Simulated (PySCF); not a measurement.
## Electronic structure of MoCl (sextet) in real space

```xyz
2

Mo    0.0000    0.0000   -0.6032
Cl    0.0000    0.0000    1.6888
```

Core potentials replace the inner electrons of Mo.

The calculation used PySCF, PBE0/def2-TZVPPD, non-relativistic Hamiltonian with scalar-relativistic core potentials where named, at a bond length of 2.292 Å.

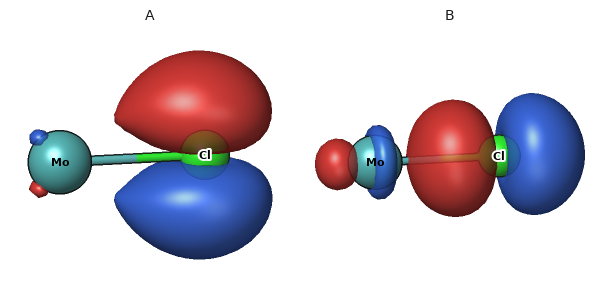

Figure 1. Two frontier β-spin orbitals, each drawn at the value that holds 80 % of its norm (blue and red are the two phases), in no order; of a degenerate pair one member is drawn.

### Label each orbital by symmetry, say whether it is occupied, and order them by energy.

Orbital B: σ, occupied in this spin, −9.56 eV; mainly on Cl (85 %).
Orbital A: π, occupied in this spin, −8.50 eV; mainly on Cl (95 %).

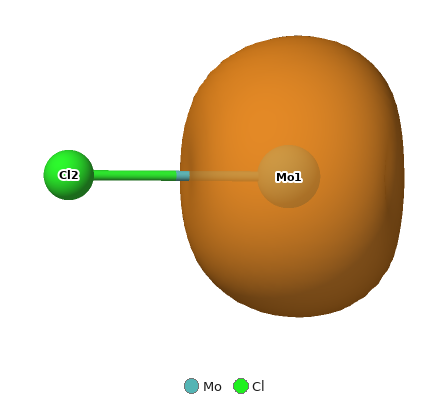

Figure 2. Isosurfaces of the spin density (α minus β) at +0.1 (orange) and −0.1 e/Å³ (purple), seen from one side.

### Where is the unpaired spin?

The unpaired spin (5 electrons) lies mostly on Mo1 (about 4.9) and Cl2 (about 0.1), in electrons by Hirshfeld's partition.

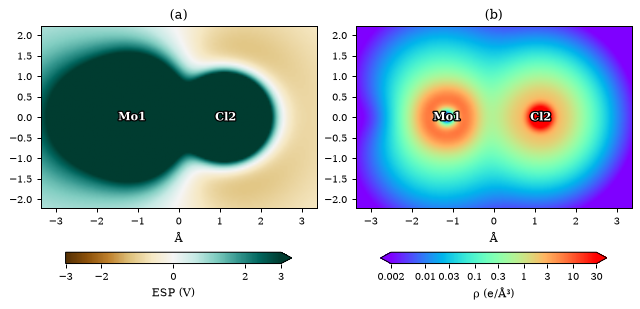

Figure 3. (a) molecular electrostatic potential; (b) electron density on a plane that holds the molecular axis.

### Describe what can be read from this map.

- The section cuts through Mo and Cl sites.
- Mo–Cl (2.29 Å): ρ at the midpoint is about 0.67 e/Å³.
- Outside the dense part of the molecule the potential is most negative (−1.1 V) near Cl2.
